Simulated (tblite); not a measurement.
**C₅H₁₀F₂OSi: geometry relaxation (part 3 of 4)**

The same run, continued: C₅H₁₀F₂OSi; GFN2-xTB geometry optimisation, gas phase (tblite 0.8.0). It belongs to a series of runs on one base structure; here: H on C replaced by CH2F.

Geometry of the input (Å):
```
O  3.3548  -0.0594  0.0843
Si 2.0741  -1.0679  -0.4458
C  0.4195  -0.2151  -0.1686
C  0.4289  1.0846  -0.4404
C  -0.6644  2.0310  -0.3239
F  -0.3572  3.0633  0.5691
C  -0.6666  -1.0645  0.2281
C  -2.0785  -0.7458  0.2462
F  -2.6744  -0.4740  -0.9821
H  2.9205  0.6766  0.6080
H  2.2325  -1.4116  -1.8378
H  2.0276  -2.2448  0.4572
H  1.4028  1.5000  -0.7643
H  -0.6312  2.5939  -1.3237
H  -1.6825  1.7267  -0.2513
H  -0.4477  -1.6155  1.2320
H  -0.5901  -1.9635  -0.4810
H  -2.4619  -0.0861  1.0688
H  -2.6160  -1.7187  0.5330
```

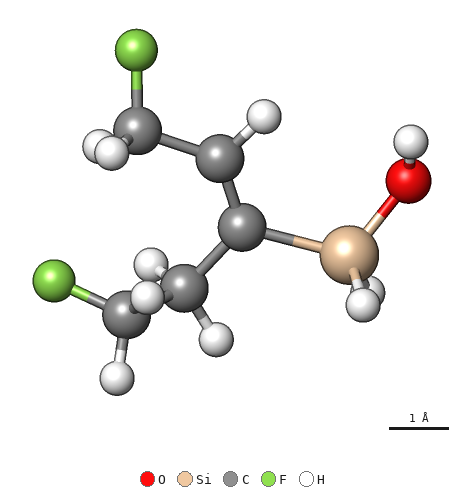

**Figure 1.** The geometry at step 130 of the log (ball-and-stick view, seen at a tilt).

Trajectory as extended XYZ, continued
```
19
Properties=species:S:1:pos:R:3:forces:R:3 step=101 energy=-845.83869
O     3.3516   -0.0725   -0.2650   -0.0020   0.0260   0.0500
Si    2.1200   -1.1022   -0.0442   -0.0030  -0.0180   0.0100
C     0.4314   -0.2415   -0.1448   -0.0200  -0.0390   0.0160
C     0.3803    1.0875   -0.1372   -0.0300  -0.0290  -0.0080
C    -0.7803    2.0167   -0.3051    0.0140  -0.0050  -0.0150
F    -0.3090    3.3051   -0.4274   -0.0060   0.0320   0.0060
C    -0.7345   -1.1866   -0.3165    0.0000   0.0240  -0.0110
C    -2.0935   -0.7862    0.2502    0.0020   0.0010  -0.0070
F    -2.7914    0.0329   -0.6063    0.0050   0.0170   0.0040
H     3.4579    0.7300    0.2407    0.0000  -0.0600  -0.0270
H     2.2975   -2.0169   -1.1633    0.0080   0.0090   0.0010
H     2.2167   -1.7727    1.2585   -0.0210   0.0170  -0.0090
H     1.3097    1.6330   -0.0295   -0.0090   0.0180  -0.0090
H    -1.3489    1.8039   -1.2160   -0.0200   0.0020   0.0150
H    -1.4573    2.0254    0.5574    0.0090  -0.0260  -0.0210
H    -0.4720   -2.1356    0.1571    0.0390   0.0140  -0.0400
H    -0.8573   -1.3843   -1.3863   -0.0110   0.0060   0.0210
H    -2.0026   -0.2576    1.2023    0.0130   0.0420   0.0170
H    -2.7279   -1.6691    0.3832    0.0340  -0.0300   0.0080
19
Properties=species:S:1:pos:R:3:forces:R:3 step=106 energy=-845.84231
O     3.3567   -0.0870   -0.2375   -0.0040  -0.0300  -0.0030
Si    2.1184   -1.1116   -0.0322   -0.0180   0.0330   0.0160
C     0.4334   -0.2438   -0.1473    0.0190   0.0270  -0.0550
C     0.3784    1.0852   -0.1495    0.0300   0.0380  -0.0260
C    -0.7817    2.0177   -0.3051   -0.0210  -0.0220   0.0170
F    -0.3118    3.3062   -0.4428   -0.0130  -0.0310  -0.0010
C    -0.7329   -1.1810   -0.3352   -0.0070   0.0100  -0.0150
C    -2.0835   -0.7887    0.2582   -0.0010   0.0010   0.0060
F    -2.8038    0.0251   -0.5865    0.0250  -0.0150   0.0040
H     3.4406    0.7353    0.2367    0.0040  -0.0050   0.0180
H     2.3156   -2.0366   -1.1399   -0.0070   0.0180   0.0060
H     2.1849   -1.7680    1.2781   -0.0060  -0.0070   0.0090
H     1.3058    1.6376   -0.0574    0.0130  -0.0120   0.0320
H    -1.3792    1.8024   -1.1955    0.0090  -0.0030  -0.0410
H    -1.4388    2.0296    0.5720    0.0010  -0.0040   0.0160
H    -0.4621   -2.1488    0.0932   -0.0090   0.0240   0.0000
H    -0.8643   -1.3365   -1.4103   -0.0490  -0.0020  -0.0070
H    -1.9788   -0.2503    1.2048    0.0140  -0.0210  -0.0030
H    -2.7069   -1.6776    0.4039    0.0200   0.0020   0.0260
19
Properties=species:S:1:pos:R:3:forces:R:3 step=111 energy=-845.84757
O     3.3721   -0.1265   -0.2024    0.0240  -0.0010  -0.0130
Si    2.1066   -1.1151   -0.0021    0.0240  -0.0440  -0.0470
C     0.4394   -0.2282   -0.1790   -0.0370  -0.0800   0.0050
C     0.3796    1.0999   -0.1771   -0.0100   0.0330   0.0470
C    -0.7962    2.0185   -0.3115    0.0370   0.0110  -0.0610
F    -0.3398    3.3112   -0.4604   -0.0230  -0.0170   0.0020
C    -0.7290   -1.1630   -0.3766   -0.0300   0.0150  -0.0110
C    -2.0621   -0.7974    0.2727    0.0120   0.0060   0.0000
F    -2.8210    0.0035   -0.5502   -0.0200  -0.0260   0.0240
H     3.4618    0.7111    0.2408    0.0090   0.0400   0.0460
H     2.3195   -2.0577   -1.0936   -0.0280   0.0090   0.0210
H     2.1396   -1.7623    1.3167   -0.0310   0.0370  -0.0230
H     1.3036    1.6548   -0.0675   -0.0110   0.0120   0.0140
H    -1.4106    1.8017   -1.1939    0.0390  -0.0190   0.0760
H    -1.4274    2.0266    0.5871    0.0110  -0.0210  -0.0720
H    -0.4444   -2.1496   -0.0049   -0.0010   0.0300   0.0060
H    -0.9023   -1.2679   -1.4518   -0.0150   0.0030  -0.0130
H    -1.9369   -0.2536    1.2127    0.0460  -0.0040   0.0220
H    -2.6624   -1.6966    0.4489    0.0040   0.0170  -0.0210
19
Properties=species:S:1:pos:R:3:forces:R:3 step=115 energy=-845.85219
O     3.3865   -0.1452   -0.1678   -0.0260  -0.0090  -0.0140
Si    2.1035   -1.1189    0.0119   -0.0040   0.0520   0.0350
C     0.4438   -0.2236   -0.2098    0.0210   0.0140   0.0010
C     0.3831    1.1052   -0.1856    0.0220   0.0160  -0.0170
C    -0.7974    2.0150   -0.3196   -0.0290   0.0120   0.0540
F    -0.3558    3.3101   -0.4897   -0.0300  -0.0480  -0.0310
C    -0.7332   -1.1414   -0.4267    0.0090  -0.0740  -0.0070
C    -2.0397   -0.8008    0.2856   -0.0250  -0.0140  -0.0080
F    -2.8482   -0.0135   -0.5023   -0.0240   0.0050   0.0520
H     3.4769    0.7029    0.2581   -0.0230  -0.0360   0.0130
H     2.3099   -2.0963   -1.0462    0.0170   0.0070  -0.0280
H     2.0966   -1.7351    1.3471   -0.0200   0.0340  -0.0350
H     1.3005    1.6684   -0.0635    0.0060  -0.0290   0.0370
H    -1.4347    1.7771   -1.1771    0.0500   0.0020  -0.0200
H    -1.4123    2.0274    0.5909    0.0180  -0.0010  -0.0500
H    -0.4414   -2.1434   -0.1018   -0.0090   0.0360  -0.0470
H    -0.9488   -1.2020   -1.5010    0.0410   0.0350   0.0970
H    -1.8887   -0.2623    1.2259    0.0610  -0.0020  -0.0290
H    -2.6103   -1.7143    0.4793   -0.0540   0.0020  -0.0040
19
Properties=species:S:1:pos:R:3:forces:R:3 step=120 energy=-845.85996
O     3.3923   -0.1711   -0.1455   -0.0270   0.0140  -0.0140
Si    2.0902   -1.1168    0.0371    0.0150  -0.0300  -0.0270
C     0.4459   -0.2192   -0.2504   -0.0250   0.0120   0.0590
C     0.3925    1.1092   -0.2002   -0.0320   0.0050   0.0290
C    -0.7977    2.0057   -0.3261   -0.0020  -0.0050  -0.1230
F    -0.3865    3.3005   -0.5544    0.0220  -0.0190   0.0210
C    -0.7433   -1.1188   -0.4915   -0.0070  -0.0030   0.0170
C    -2.0158   -0.8157    0.3033    0.0350  -0.0120  -0.0080
F    -2.8876   -0.0254   -0.4117    0.0420   0.0160   0.0160
H     3.4869    0.6732    0.2855    0.0130   0.0130   0.0130
H     2.3178   -2.1260   -0.9871    0.0020   0.0020   0.0100
H     2.0376   -1.6613    1.3995   -0.0080  -0.0280  -0.0080
H     1.3050    1.6681   -0.0359    0.0110  -0.0040  -0.0050
H    -1.4529    1.7350   -1.1608    0.0130  -0.0230   0.0280
H    -1.3778    2.0302    0.6037   -0.0530   0.0360  -0.0090
H    -0.4412   -2.1413   -0.2533   -0.0420   0.0350  -0.0430
H    -1.0066   -1.0959   -1.5531    0.0300   0.0190  -0.0020
H    -1.7996   -0.2840    1.2346   -0.0150  -0.0490   0.0140
H    -2.5690   -1.7371    0.5139    0.0300   0.0180   0.0340
19
Properties=species:S:1:pos:R:3:forces:R:3 step=125 energy=-845.86807
O     3.3919   -0.2023   -0.1107    0.0010   0.0130  -0.0120
Si    2.0724   -1.1252    0.0606    0.0090  -0.0030   0.0070
C     0.4523   -0.2032   -0.2699   -0.0080  -0.0160   0.0260
C     0.3990    1.1247   -0.2045   -0.0250  -0.0150  -0.0370
C    -0.8043    1.9993   -0.3488   -0.0240   0.0330   0.0960
F    -0.4224    3.3006   -0.5880    0.0180  -0.0480  -0.0340
C    -0.7447   -1.0816   -0.5481    0.0020   0.0420   0.0170
C    -1.9760   -0.8295    0.3242   -0.0230  -0.0090   0.0350
F    -2.9093   -0.0509   -0.3215    0.0300   0.0220  -0.0060
H     3.5040    0.6407    0.3198   -0.0070  -0.0160   0.0010
H     2.2980   -2.1652   -0.9331    0.0150   0.0250   0.0050
H     1.9679   -1.6385    1.4322    0.0190  -0.0390  -0.0010
H     1.3068    1.6879   -0.0293   -0.0180  -0.0070   0.0290
H    -1.4571    1.6948   -1.1701   -0.0090   0.0120  -0.0730
H    -1.3880    2.0250    0.5827   -0.0020   0.0220  -0.0620
H    -0.4455   -2.1195   -0.4121    0.0160  -0.0580   0.0190
H    -1.0393   -0.9749   -1.5956   -0.0400   0.0790   0.0000
H    -1.7237   -0.3106    1.2521    0.0490   0.0250   0.0340
H    -2.4918   -1.7623    0.5676   -0.0020  -0.0620  -0.0430
19
Properties=species:S:1:pos:R:3:forces:R:3 step=130 energy=-845.88188
O     3.3889   -0.2331   -0.0994   -0.0040  -0.0420  -0.0190
Si    2.0508   -1.1247    0.0874   -0.0230   0.0030   0.0480
C     0.4465   -0.1918   -0.2757    0.0790  -0.0090   0.0020
C     0.3884    1.1338   -0.1903    0.0180   0.0340   0.0730
C    -0.8217    1.9888   -0.3871    0.0560   0.0030  -0.1140
F    -0.4433    3.2829   -0.6604    0.0070   0.0340  -0.0270
C    -0.7585   -1.0324   -0.6074    0.0510  -0.0830  -0.0260
C    -1.9297   -0.8569    0.3619    0.0300  -0.0240   0.0010
F    -2.9153   -0.0638   -0.1788   -0.0030  -0.0170   0.0370
H     3.5584    0.5750    0.3737   -0.0070   0.0530   0.0260
H     2.2767   -2.1884   -0.8754    0.0110  -0.0190  -0.0460
H     1.9055   -1.6004    1.4667    0.0600  -0.0610   0.0480
H     1.2866    1.6918    0.0461   -0.0870   0.0330  -0.0240
H    -1.4321    1.6434   -1.2299   -0.0090   0.0650   0.0360
H    -1.4437    2.0413    0.5150   -0.0030  -0.0230  -0.0120
H    -0.4668   -2.0838   -0.6035   -0.0070   0.0280  -0.0350
H    -1.0941   -0.7877   -1.6187   -0.1030  -0.0070   0.0280
H    -1.6014   -0.3698    1.2847   -0.0540  -0.0160   0.0430
H    -2.4050   -1.8148    0.5987   -0.0120   0.0470  -0.0390
19
Properties=species:S:1:pos:R:3:forces:R:3 step=135 energy=-845.89791
O     3.3613   -0.2377   -0.0998    0.0780   0.1060   0.0770
Si    2.0343   -1.1373    0.1193    0.0250  -0.0400  -0.0370
C     0.4407   -0.1862   -0.2516   -0.0560   0.0150   0.0060
C     0.3795    1.1412   -0.1717   -0.0080  -0.0020  -0.0120
C    -0.8047    2.0159   -0.4358   -0.0180   0.0090  -0.0070
F    -0.3845    3.2945   -0.7288    0.0150  -0.0100  -0.0160
C    -0.7654   -1.0110   -0.6236   -0.0230   0.0170   0.0410
C    -1.9149   -0.9070    0.3852    0.0190   0.0190   0.0370
F    -2.9145   -0.0881   -0.0843   -0.0250   0.0640  -0.0100
H     3.5414    0.5660    0.3828   -0.0240  -0.0590  -0.0490
H     2.2620   -2.1953   -0.8579   -0.0430   0.0430   0.0120
H     1.9500   -1.6398    1.4943   -0.0150  -0.0100   0.0270
H     1.2579    1.7051    0.1103    0.0390   0.0170  -0.0190
H    -1.4139    1.6791   -1.2823    0.0510  -0.0250   0.0150
H    -1.4480    2.1082    0.4484   -0.0120  -0.0350   0.0100
H    -0.4738   -2.0580   -0.7046    0.0020   0.0180  -0.0480
H    -1.1423   -0.6855   -1.5978   -0.0330  -0.0520   0.0300
H    -1.5888   -0.4787    1.3390    0.0400  -0.0170  -0.0250
H    -2.3860   -1.8762    0.5665   -0.0120  -0.0550  -0.0310
19
Properties=species:S:1:pos:R:3:forces:R:3 step=139 energy=-845.90261
O     3.3591   -0.2375   -0.0847   -0.0140   0.0100   0.0590
Si    2.0275   -1.1353    0.1294   -0.0370   0.0200   0.0200
C     0.4339   -0.1800   -0.2452    0.0180  -0.0200  -0.0160
C     0.3814    1.1469   -0.1586    0.0150   0.0000  -0.0270
C    -0.7934    2.0202   -0.4568   -0.0130  -0.0140   0.0180
F    -0.3606    3.2883   -0.7694   -0.0130   0.0440   0.0180
C    -0.7766   -0.9896   -0.6352    0.0070  -0.0360  -0.0430
C    -1.9025   -0.9307    0.4019   -0.0150   0.0010  -0.0100
F    -2.9144   -0.0947   -0.0146    0.0180   0.0090   0.0150
H     3.5251    0.5677    0.3974    0.0080   0.0060  -0.0180
H     2.2403   -2.1909   -0.8465   -0.0060  -0.0180  -0.0540
H     1.9360   -1.6448    1.5020   -0.0010   0.0040   0.0220
H     1.2569    1.7081    0.1402    0.0130  -0.0050  -0.0250
H    -1.3815    1.6659   -1.3083   -0.0040  -0.0290  -0.0410
H    -1.4582    2.1218    0.4102    0.0070   0.0200   0.0140
H    -0.4849   -2.0293   -0.7807    0.0140  -0.0120   0.0350
H    -1.1808   -0.6328   -1.5874   -0.0070   0.0300   0.0350
H    -1.5522   -0.5335    1.3593    0.0190  -0.0300   0.0150
H    -2.3650   -1.9108    0.5546   -0.0080   0.0210  -0.0180
19
Properties=species:S:1:pos:R:3:forces:R:3 step=144 energy=-845.90708
O     3.3532   -0.2478   -0.0266   -0.0180  -0.0080   0.0230
Si    2.0126   -1.1410    0.1464    0.0130  -0.0440  -0.0220
C     0.4335   -0.1755   -0.2471    0.0090   0.0160  -0.0190
C     0.3931    1.1529   -0.1744   -0.0080  -0.0030   0.0050
C    -0.7801    2.0279   -0.4733    0.0230   0.0070  -0.0290
F    -0.3495    3.2987   -0.7825   -0.0050   0.0060  -0.0080
C    -0.7783   -0.9810   -0.6424   -0.0300   0.0420   0.0250
C    -1.8892   -0.9568    0.4143    0.0290  -0.0010   0.0100
F    -2.9053   -0.1071    0.0372    0.0340   0.0130   0.0270
H     3.4762    0.5996    0.3909    0.0050   0.0070   0.0100
H     2.2217   -2.1778   -0.8558    0.0140   0.0130   0.0130
H     1.8968   -1.6750    1.5090   -0.0020   0.0140  -0.0070
H     1.2715    1.7138    0.1174    0.0070  -0.0270  -0.0080
H    -1.3588    1.6670   -1.3301   -0.0320   0.0320   0.0120
H    -1.4427    2.1338    0.3940   -0.0320  -0.0290  -0.0030
H    -0.4795   -2.0132   -0.8287   -0.0430   0.0410   0.0180
H    -1.2097   -0.5797   -1.5637    0.0320  -0.0500  -0.0340
H    -1.5230   -0.5906    1.3783    0.0080  -0.0210   0.0130
H    -2.3523   -1.9390    0.5447   -0.0040  -0.0070  -0.0260
19
Properties=species:S:1:pos:R:3:forces:R:3 step=149 energy=-845.91103
O     3.3435   -0.2529    0.0436    0.0240   0.0130  -0.0370
Si    1.9986   -1.1485    0.1540   -0.0020   0.0340  -0.0030
C     0.4304   -0.1716   -0.2618   -0.0020  -0.0240   0.0000
C     0.4009    1.1573   -0.1947   -0.0170  -0.0160   0.0000
C    -0.7670    2.0397   -0.4945   -0.0320  -0.0270   0.0190
F    -0.3353    3.3071   -0.8096    0.0090   0.0200   0.0130
C    -0.7898   -0.9668   -0.6511    0.0170  -0.0020  -0.0490
C    -1.8707   -0.9815    0.4337    0.0150   0.0300  -0.0140
F    -2.8828   -0.1050    0.1123   -0.0020   0.0240   0.0730
H     3.4356    0.6268    0.3982   -0.0240  -0.0240   0.0200
H     2.2231   -2.1692   -0.8602    0.0210  -0.0060   0.0090
H     1.8662   -1.6904    1.5100   -0.0380  -0.0210   0.0110
H     1.2879    1.7029    0.0989   -0.0190   0.0330  -0.0170
H    -1.3578    1.6819   -1.3435    0.0030  -0.0010  -0.0420
H    -1.4332    2.1433    0.3721    0.0280   0.0070   0.0090
H    -0.5006   -1.9921   -0.8774    0.0300  -0.0220   0.0320
H    -1.2416   -0.5461   -1.5542    0.0070  -0.0130   0.0070
H    -1.4759   -0.6606    1.4036   -0.0210  -0.0340  -0.0190
H    -2.3415   -1.9651    0.5284    0.0030   0.0290  -0.0100
19
Properties=species:S:1:pos:R:3:forces:R:3 step=154 energy=-845.91614
O     3.3234   -0.2415    0.1665   -0.0320   0.1550   0.0180
Si    1.9832   -1.1533    0.1670   -0.0030  -0.0220   0.0310
C     0.4290   -0.1731   -0.2861    0.0070   0.0000  -0.0370
C     0.4106    1.1561   -0.2520    0.0200  -0.0010   0.0120
C    -0.7544    2.0483   -0.5286    0.0740   0.0450  -0.0540
F    -0.3088    3.3156   -0.8335   -0.0250   0.0020   0.0150
C    -0.8002   -0.9585   -0.6589    0.0310  -0.0530  -0.0020
C    -1.8396   -1.0104    0.4607    0.0210  -0.1330  -0.1710
F    -2.8109   -0.0661    0.2696   -0.1720   0.2830  -0.0030
H     3.3304    0.6837    0.4084    0.0030  -0.1670  -0.0080
H     2.2583   -2.1406   -0.8682    0.0130  -0.0260   0.0080
H     1.7772   -1.7493    1.4959   -0.0010   0.0270  -0.0650
H     1.3051    1.7026    0.0143    0.0060   0.0390   0.0170
H    -1.3670    1.7181   -1.3739    0.0120  -0.0310   0.0100
H    -1.3879    2.1444    0.3591   -0.0830   0.0370   0.0260
H    -0.5216   -1.9785   -0.9153    0.0670  -0.0480  -0.0060
H    -1.2793   -0.5121   -1.5309   -0.0480   0.0000  -0.0800
H    -1.3935   -0.8100    1.4281    0.1370   0.0460   0.3100
H    -2.3637   -1.9663    0.4857   -0.0280  -0.1530  -0.0220
19
Properties=species:S:1:pos:R:3:forces:R:3 step=159 energy=-845.93249
O     3.2859   -0.2429    0.2851   -0.0520  -0.0380   0.0280
Si    1.9537   -1.1606    0.1840   -0.0440  -0.0320  -0.0680
C     0.4274   -0.1553   -0.3074   -0.0190   0.0560   0.0090
C     0.4143    1.1754   -0.2956   -0.0300   0.0140   0.0030
C    -0.7488    2.0573   -0.6168   -0.0500   0.0540   0.0510
F    -0.3045    3.3347   -0.8734   -0.0350   0.0090  -0.0160
C    -0.8143   -0.9303   -0.6647   -0.0260   0.0520   0.1100
C    -1.7744   -1.0559    0.5179   -0.1740   0.1050   0.1540
F    -2.6361    0.0327    0.5890    0.2760  -0.3840  -0.0350
H     3.2434    0.6888    0.4733    0.0410   0.0720   0.0610
H     2.2831   -2.0879   -0.8906   -0.0090  -0.0690   0.0010
H     1.6727   -1.8437    1.4567    0.0450   0.0780  -0.0620
H     1.2909    1.7469   -0.0136    0.0070  -0.0980  -0.0220
H    -1.3206    1.7357   -1.4957    0.0900  -0.0030   0.0030
H    -1.4358    2.1280    0.2369    0.0260   0.0480  -0.0290
H    -0.5555   -1.9377   -0.9821    0.1180  -0.0590  -0.0080
H    -1.3480   -0.4460   -1.4826   -0.0580   0.0060  -0.0540
H    -1.2366   -1.0798    1.4790   -0.1290  -0.0480  -0.2190
H    -2.4064   -1.9501    0.4084    0.0230   0.2380   0.0920
```

Cost: the GFN2-xTB geometry optimisation behind this (19 atoms in its input) took 1.6 s (wall time) on one thread of Arm Neoverse V1, with a peak memory of 0.18 GiB. The host was shared, so the time is rough.
